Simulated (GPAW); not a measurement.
**Run report: GeH4SO, spin states calculation (part 3 of 3)**

Continued. System: GeH4SO, SMILES [OH][GeH2][SH]. Method: PBEsol/dz(dzp), scalar-relativistic datasets (GPAW 26.7.0). The geometry comes from this level: GFN2-xTB.

Geometry of the input (Å):
```
O  -1.5239  -0.6570  -0.0242
Ge -0.0469  0.2523  -0.1024
S  1.4220  -1.1654  0.6825
H  -2.3342  -0.2484  -0.3177
H  0.2191  0.6475  -1.5447
H  -0.1848  1.5019  0.7501
H  2.4487  -0.3310  0.5564
```

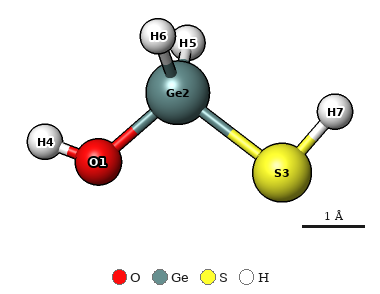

*The input geometry (ball-and-stick view, seen at a tilt; atoms are numbered from 1 in the order of the input). Sticks mark near contacts.*

Output, continued
```
FastPoissonSolver using
    Stencil: 6*3+1=19 point O(h^6) finite-difference Laplacian
    FFT axes: []
    FST axes: [np.int64(2), np.int64(1), np.int64(0)]

xc functional:
  name: PBEsol with 2 nearest neighbor stencil
interpolation: tri-quintic # 5. degree polynomial

Initialization done in: 3.845 s

convergence criteria:
- Maximum integral of absolute [dens]ity change: 0.01 electrons / valence electron
- Maximum integral of absolute [eigenst]ate change: 0.0001 eV^2 / valence electron
- Maximum [total energy] change in last 3 cyles: 0.01 eV / valence electron
maximum number of iterations: 100

SCF iterations
|iter     |     time |      energy | eigst |  dens |  magmom |
|---------|----------|-------------|-------|-------|---------|
|iter:   1| 00:00:09 |  -20.705334 |      c|       |  +1.9972|
|iter:   2| 00:00:10 |  -20.212316 |      c| -0.60 |  +1.9974|
|iter:   3| 00:00:11 |  -19.244119 |      c| -0.60 |  +1.9984|
|iter:   4| 00:00:12 |  -19.088245 |      c| -0.99 |  +1.9991|
|iter:   5| 00:00:13 |  -19.048100c|      c| -1.25 |  +1.9995|
|iter:   6| 00:00:14 |  -19.055976c|      c| -1.60 |  +1.9997|
|iter:   7| 00:00:14 |  -19.046121c|      c| -1.41 |  +1.9997|
|iter:   8| 00:00:15 |  -19.046852c|      c| -1.97 |  +1.9998|
|iter:   9| 00:00:16 |  -19.046896c|      c| -2.23c|  +1.9998|

Converged in 9 steps
SCF loop duration: 7.709 s (0.857 s/step)
Energy contributions relative to reference atoms: (reference = -69978.903856)

Energy contributions:
  Kinetic:          82.572872
  Coulomb:         -71.142505
  Zero:              0.186487
  External:          0.000000
  Xc:              -30.663750
  Entropy:          -0.000000
  Spinorbit:         0.000000
  ----------------------------
  Free energy:     -19.046896
  Extrapolated:    -19.046896

dipole moment: (0.177909, 0.272721, -0.066980)  # |e|*Ang

Total magnetic moment: (0.000000, 0.000000, 1.999783)

Local magnetic moments
|        x |        y |         z |
|----------|----------|-----------|
| 0.000000 | 0.000000 |  0.052983 |  # O    0
| 0.000000 | 0.000000 |  0.202786 |  # Ge   1
| 0.000000 | 0.000000 |  0.500843 |  # S    2
| 0.000000 | 0.000000 |  0.001884 |  # H    3
| 0.000000 | 0.000000 |  0.060380 |  # H    4
| 0.000000 | 0.000000 |  0.059756 |  # H    5
| 0.000000 | 0.000000 | -0.004505 |  # H    6

Fermi levels: -0.356, -6.523
Eigenvalues  # (at kpt = [0.000, 0.000, 0.000])
| band index |      eig [eV] | occ [0-1] |      eig [eV] | occ [0-1] |
|------------|---------------|-----------|---------------|-----------|
|          0 |       -25.107 |     1.000 |       -24.981 |     1.000 |
|        ... |               |           |               |           |
|          2 |       -14.695 |     1.000 |       -14.403 |     1.000 |
|          3 |       -11.721 |     1.000 |       -11.338 |     1.000 |
|          4 |       -10.847 |     1.000 |       -10.476 |     1.000 |
|          5 |        -9.614 |     1.000 |        -9.035 |     1.000 |
|          6 |        -8.756 |     1.000 |        -8.314 |     1.000 |
|          7 |        -7.686 |     1.000 |        -7.337 |     1.000 |
|          8 |        -7.617 |     1.000 |        -6.770 |     1.000 |
|          9 |        -6.981 |     1.000 |        -6.233 |     0.000 |
|         10 |        -0.802 |     1.000 |         0.075 |     0.000 |
|         11 |        -0.086 |     0.000 |         0.159 |     0.000 |
|         12 |         0.296 |     0.000 |         0.588 |     0.000 |
|         13 |         1.970 |     0.000 |         2.382 |     0.000 |
|         14 |         2.783 |     0.000 |         2.974 |     0.000 |
|         15 |         3.151 |     0.000 |         3.715 |     0.000 |

Gap: 0.717 eV
Transition (v -> c):
  (s=0, k=0, n=10, [0.00, 0.00, 0.00]) -> (s=0, k=0, n=11, [0.00, 0.00, 0.00])
No difference between direct/indirect transitions
vacuum-level: 0.000  # V
triplet       -19.04690 eV
singlet       0.000 eV above the lowest
triplet       5.427 eV above the lowest
```

Results in brief

| quantity | value |
| --- | --- |
| outcome | converged |
| wall time | 20 s |
| peak memory | 0.41 GiB |

Remarks

Settings noted for this run: conv set to {"density": 0.01, "eigenstates": 0.0001, "energy": 0.01}; smear set to fermi-dirac; width set to 0.01; h set to 0.3 (from 0.16). Further notes kept with the run: datasets made with stock radii, not tested. On so coarse a grid the energy depends on the position of the molecule, which gives spurious forces.

Hardware used: one thread of Arm Neoverse N1. The host was shared with other jobs.
